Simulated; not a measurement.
# The potential across Pb(322)

A slab of Pb(322) between vacuum on both sides (r²SCAN, 18 × 4 k-points in the plane). The curve is the electrostatic potential energy of an electron, averaged over planes parallel to the surface; zero is the Fermi level.

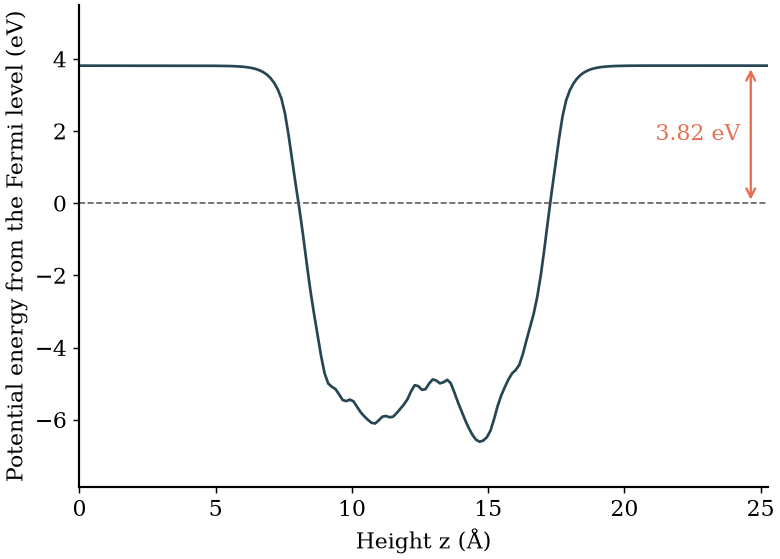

Away from the slab the potential is flat, and its height above the Fermi level is the work function: 3.82 eV on the upper face and 3.81 eV on the lower one. Near the atoms the curve depends on how their cores are smoothed; only its flat parts count here.

Values given without a source come from calculations.

Run time: 11 min on 4 threads of Intel Xeon Platinum 8488C (Sapphire Rapids), shared host (SCF and DOS, r2SCAN, Pb, 15 atoms, k-mesh 18×4×1, cutoff 500 eV).
